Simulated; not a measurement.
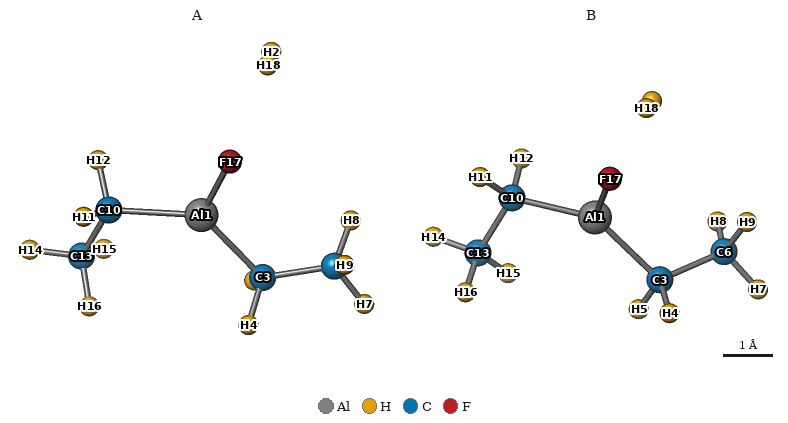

Two geometries of C4H12AlF, drawn at one scale. One is the start of a relaxation, the other its converged end. A ball-and-stick model, seen from a free direction.

Level of theory: RHF/def2-SVP. Set-up: no spin polarisation; force threshold 0.03 eV/Å; at most 50 steps.

**Which one is relaxed?**

Structure A is the relaxed one. The run was meant to prepare an end point of a later path (reaction) calculation, from a guessed geometry; whether the relaxed structure still is that end point isn't judged here. H2 moves most after the best rigid fit: 1.31 Å. Largest moves by element: H 1.31 Å, F 0.69 Å, C 0.57 Å, Al 0.17 Å. Some distances before and after: H2–H18 0.712 → 0.747 Å, Al1–F17 1.681 → 1.665 Å. Among other motions, groups turn about Al1–C3 by about 60°, Al1–C10 by about 40°. After 25 accepted moves (28 points after the start) the energy has fallen by 0.135 eV. Largest force component: 1.6 eV/Å at the start, 0.021 eV/Å at the end. The line search rejected the trial steps at points 6, 12, 27 of the run, counted from 0. The forces were under the threshold at step 7 (counted from 0), but the run went on from there. The run took 37 s on 4 threads of Intel(R) Xeon(R) 6975P-C (Granite Rapids), with other jobs on the host, peak memory 0.42 GiB.

Limits of the set-up: Hartree-Fock leaves out electron correlation.
